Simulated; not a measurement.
# GeCl₂: infrared lines

GeCl₂ in the trigonal space group P3̄m1, with a = 3.851 Å and c = 6.237 Å. The modes were computed with PBEsol by linear response (a plane-wave cutoff of 420 eV and 9 × 9 × 4 k-points). Each line is drawn with a width of 6 cm⁻¹, chosen for the plot; the lines are those of transverse modes, and the longitudinal ones of polar modes lie higher.

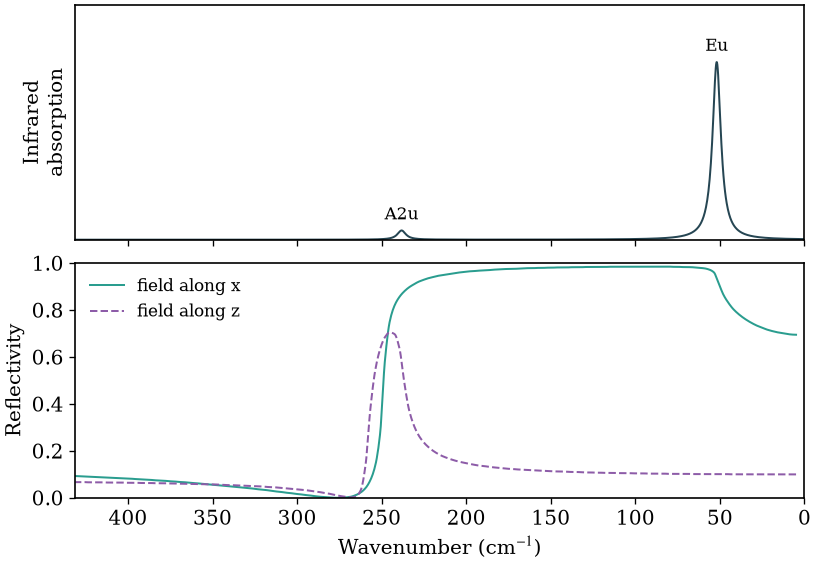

**At which wavenumber is the strongest infrared line?** 51.9 cm⁻¹.

**How many lines does the infrared spectrum show, counting those above 3 % of the strongest?** Two, although there are 6 optical modes at the zone centre.

With the field along x more than 80 % of the light is reflected from about 40 to 245 cm⁻¹: the reststrahlen band. The reflectivity treats each mode as an oscillator whose damping is assumed to be 2 % of its frequency.

The structure was drawn up for calculations; no measured crystal of this kind stands behind it. Its layers are held together partly by dispersion forces, which PBEsol leaves out, so spacings and soft modes between them are uncertain.

The run (DFPT phonons, PBEsol, GeCl2, 3 atoms, k-mesh 9×9×4, cutoff 420 eV) took 37 s on 4 threads of Arm Neoverse V1, shared host.
